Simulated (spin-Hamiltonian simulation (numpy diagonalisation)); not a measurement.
# Energy levels of a spin-3/2 vacancy in a magnetic field

Levels of a spin Hamiltonian for a vacancy with spin 3/2 with the field along z. Spin S = 3/2; g = 2.0033; D = 5.30 MHz.

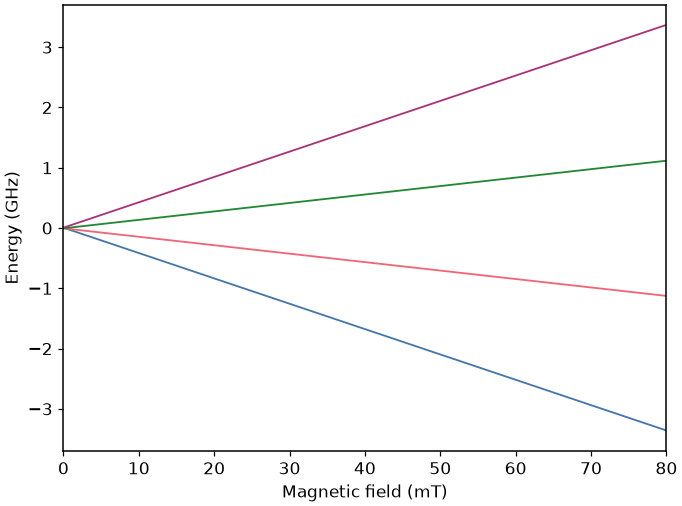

The diagram has 4 levels: 2S + 1 = 4 for the electron spin; the nucleus is left out. At zero field they fall into two groups, 10.6 MHz apart. The splitting is the zero-field splitting of the electron spin. Levels 1 and 2, counted from below, cross at 0.4 mT. Levels 2 and 3, counted from below, cross at 0.2 mT.

Values given without a source come from calculations.
